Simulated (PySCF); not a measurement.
**Property calculation, with input and output: GaNH4**

The run: property calculation of GaNH4 (GaH2(NH2)). Method and program: CAM-B3LYP/aug-cc-pVDZ, RKS (PySCF 2.14.0).

The geometry comes from this level: GFN2-xTB.

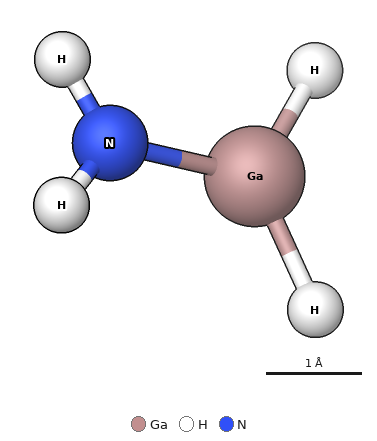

**Figure 1.** The input geometry (ball-and-stick view, seen at a tilt). Sticks mark near contacts.

### Input (calc.py)
```python
import numpy
from pyscf import gto, scf, dft, lo

system = gto.M(
    atom='''
Ga   0.424050   0.733460   0.007650
H    1.890040   0.754090   0.501460
H   -0.291350   2.018260  -0.474150
N   -0.478200  -0.825800  -0.001250
H   -1.435720  -0.951110  -0.308080
H   -0.108820  -1.728900   0.274370
''',
    max_memory=1860,
    basis='aug-cc-pvdz',
    verbose=3,
)

calc0 = dft.RKS(system, xc='cam-b3lyp')
calc0.grids.level = 4
calc0.conv_tol = 1e-10
calc0.kernel()
if not calc0.converged:
    calc0 = calc0.newton().run(calc0.mo_coeff, calc0.mo_occ)

e_final = calc0.e_tot
print(f'total energy: {e_final:.8f} hartree')
calc0.analyze()
quad = calc0.quad_moment()
occ = calc0.mo_coeff[:, calc0.mo_occ > 0]
iaos = lo.vec_lowdin(lo.iao.iao(system, occ), calc0.get_ovlp())
c = iaos.T @ calc0.get_ovlp() @ occ
pop_iao, q_iao = scf.hf.mulliken_pop(lo.iao.reference_mol(system), (c * calc0.mo_occ[calc0.mo_occ > 0]) @ c.T, numpy.eye(c.shape[0]), verbose=0)
print('IAO charges', numpy.round(q_iao, 4))
```

Launched with:
```bash
OMP_NUM_THREADS=1 python calc.py
```

### The program's output
```
converged SCF energy = -1982.08111452707
total energy: -1982.08111453 hartree
**** MO energy ****
MO #1   energy= -372.662699725618  occ= 2
MO #2   energy= -46.0199812890204  occ= 2
MO #3   energy= -40.7771509809475  occ= 2
MO #4   energy= -40.7735141453777  occ= 2
MO #5   energy= -40.7730775760349  occ= 2
MO #6   energy= -14.388305229661   occ= 2
MO #7   energy= -5.5851877216105   occ= 2
MO #8   energy= -3.87456033682776  occ= 2
MO #9   energy= -3.8653846654854   occ= 2
MO #10  energy= -3.86497884687301  occ= 2
MO #11  energy= -0.945336235715326 occ= 2
MO #12  energy= -0.918752236557314 occ= 2
MO #13  energy= -0.916986722960009 occ= 2
MO #14  energy= -0.915634713926157 occ= 2
MO #15  energy= -0.914082077539278 occ= 2
MO #16  energy= -0.882132332174665 occ= 2
MO #17  energy= -0.541502973662899 occ= 2
MO #18  energy= -0.541074006303749 occ= 2
MO #19  energy= -0.414715013380673 occ= 2
MO #20  energy= -0.359639968717678 occ= 2
MO #21  energy= -0.328313400644066 occ= 2
MO #22  energy= -0.00314789954092465 occ= 0
MO #23  energy= 0.00844250553026882 occ= 0
MO #24  energy= 0.0234184261154995 occ= 0
MO #25  energy= 0.0263586587374101 occ= 0
MO #26  energy= 0.0445194680361003 occ= 0
MO #27  energy= 0.057393093301331  occ= 0
MO #28  energy= 0.0575431747588535 occ= 0
MO #29  energy= 0.0596859942642626 occ= 0
MO #30  energy= 0.0896395636709779 occ= 0
MO #31  energy= 0.0937001530574819 occ= 0
MO #32  energy= 0.116248594006175  occ= 0
MO #33  energy= 0.130106636909231  occ= 0
MO #34  energy= 0.137909787730538  occ= 0
MO #35  energy= 0.143505961876685  occ= 0
MO #36  energy= 0.166269850877781  occ= 0
MO #37  energy= 0.173075352926852  occ= 0
MO #38  energy= 0.175117324508553  occ= 0
MO #39  energy= 0.184387906057236  occ= 0
MO #40  energy= 0.196574750018212  occ= 0
MO #41  energy= 0.242787820561087  occ= 0
MO #42  energy= 0.265044924903716  occ= 0
MO #43  energy= 0.295008401515476  occ= 0
MO #44  energy= 0.295948959200137  occ= 0
MO #45  energy= 0.308897020941339  occ= 0
MO #46  energy= 0.312745954535716  occ= 0
MO #47  energy= 0.317894883402343  occ= 0
MO #48  energy= 0.364344252648484  occ= 0
MO #49  energy= 0.381621554993287  occ= 0
MO #50  energy= 0.412052112468437  occ= 0
MO #51  energy= 0.41248136130491   occ= 0
MO #52  energy= 0.414616901902141  occ= 0
MO #53  energy= 0.446769938872827  occ= 0
MO #54  energy= 0.459920795143689  occ= 0
MO #55  energy= 0.469459809437846  occ= 0
MO #56  energy= 0.540216679387335  occ= 0
MO #57  energy= 0.556309615415935  occ= 0
MO #58  energy= 0.558203457728031  occ= 0
MO #59  energy= 0.56381430451354   occ= 0
MO #60  energy= 0.577461997805287  occ= 0
MO #61  energy= 0.612201548297239  occ= 0
MO #62  energy= 0.617662837157786  occ= 0
MO #63  energy= 0.659839630092736  occ= 0
MO #64  energy= 0.732493950146109  occ= 0
MO #65  energy= 0.754443797105242  occ= 0
MO #66  energy= 0.801349940413548  occ= 0
MO #67  energy= 0.812477962180497  occ= 0
MO #68  energy= 0.83747654280632   occ= 0
MO #69  energy= 0.856871447889429  occ= 0
MO #70  energy= 0.934106759462301  occ= 0
MO #71  energy= 1.01851037053103   occ= 0
MO #72  energy= 1.10527689018825   occ= 0
MO #73  energy= 1.12798500231693   occ= 0
MO #74  energy= 1.15273762897876   occ= 0
MO #75  energy= 1.26611663911686   occ= 0
MO #76  energy= 1.71649119366137   occ= 0
MO #77  energy= 1.71774464267948   occ= 0
MO #78  energy= 1.71972963983317   occ= 0
MO #79  energy= 1.77632367346974   occ= 0
MO #80  energy= 1.79837584801105   occ= 0
MO #81  energy= 1.83803383577982   occ= 0
MO #82  energy= 1.84922610609819   occ= 0
MO #83  energy= 1.92967816701468   occ= 0
MO #84  energy= 1.96323207059728   occ= 0
MO #85  energy= 2.02864628946969   occ= 0
MO #86  energy= 2.07319288900212   occ= 0
MO #87  energy= 2.15080578021104   occ= 0
MO #88  energy= 2.21819181707021   occ= 0
MO #89  energy= 2.22199151954647   occ= 0
MO #90  energy= 2.3103646633634    occ= 0
MO #91  energy= 2.44255928842393   occ= 0
MO #92  energy= 2.52410193376782   occ= 0
MO #93  energy= 2.63449290639876   occ= 0
MO #94  energy= 2.99897506212435   occ= 0
MO #95  energy= 3.23802475339016   occ= 0
 ** Mulliken atomic charges  **
charge of    0Ga =      0.35812
charge of    1H =     -0.08256
charge of    2H =     -0.08263
charge of    3N =     -0.63406
charge of    4H =      0.22059
charge of    5H =      0.22055
Dipole moment(X, Y, Z, Debye): -0.48625, -0.86807, -0.04033
Traceless quadrupole moment (Debye*A):

IAO charges [ 0.5674 -0.1502 -0.1502 -0.7937  0.2634  0.2633]
```

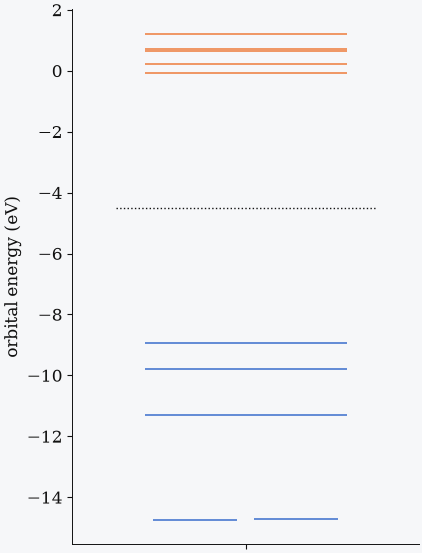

**Figure 2.** Orbital energies near the frontier; the dotted line parts filled from empty levels, and levels within 0.02 eV of each other stand side by side. Highest filled −8.93 eV, lowest empty −0.09 eV, 8.84 eV apart.

### Results in brief

```tsv
quantity	value
outcome	converged
total energy	−1982.081115 hartree
basis functions	95
HOMO	−8.93 eV
LUMO	−0.09 eV
dipole moment	1.00 D
hardware	1 thread of Arm Neoverse V1, 24 GiB of memory available, shared host
wall time	22 s
peak memory	0.46 GiB
```
